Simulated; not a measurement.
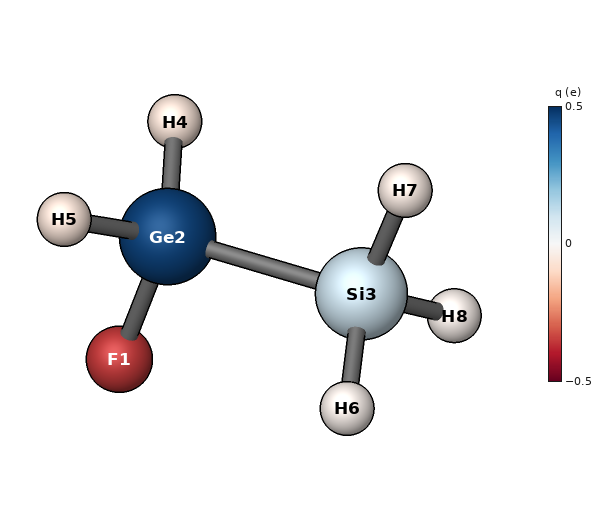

Atoms are coloured by their Mulliken charges. The geometry was computed by an optimisation with PBE-D4/def2-SVP. No frequency run is at hand to confirm it as a minimum. Properties computed with RKS PBE-D4/def2-SVP.

Which atom carries the highest charge (most positive or least negative)?

Answer. Ge2 (0.46 e).

And the lowest?

Answer. F1 (−0.35 e).

List the Mulliken charges.

```csv
atom,value (e)
F1,−0.35
Ge2,0.46
Si3,0.10
H4,−0.06
H5,−0.06
H6,−0.03
H7,−0.04
H8,−0.03
```

Mulliken values depend strongly on the basis set and can even reverse the polarity of a bond.

Timing: the run behind this (8 atoms in its input) took 4.1 s of wall time on 4 threads (processor not recorded). The program was a development build.
